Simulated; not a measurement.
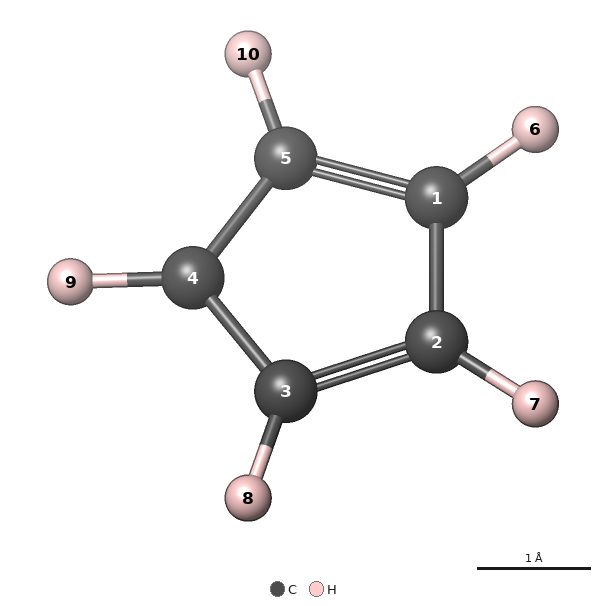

Orthographic view. Depth is shown by fading: the farther an atom, the more it takes the colour of the background. The species has charge −1 and is a spin singlet. The geometry was computed by an optimisation with PBE0-D4/def2-TZVPD. No frequency run is at hand to confirm it as a minimum.

Give the geometry as a Z-matrix, atoms in numerical order, with these reference atoms: 2 to 1; 3 to 2, 1; 4 to 3, 2, 1; 5 to 1, 2, 3; 6 to 1, 2, 3; 7 to 2, 1, 6; 8 to 3, 4, 5; 9 to 4, 3, 8; 10 to 5, 1, 6.

```
C  
C    1   1.408
C    2   1.408   1   108.0
C    3   1.408   2   108.0   1     0.0
C    1   1.408   2   108.0   3     0.0
H    1   1.086   2   126.0   3   180.0
H    2   1.086   1   126.0   6     0.0
H    3   1.086   4   126.0   5   180.0
H    4   1.086   3   126.0   8     0.0
H    5   1.086   1   126.0   6     0.0
```

The PBE0-D4/def2-TZVPD relaxation behind this (10 atoms in its input) took 23 s of wall time on 4 threads (processor not recorded). The program was a development build.
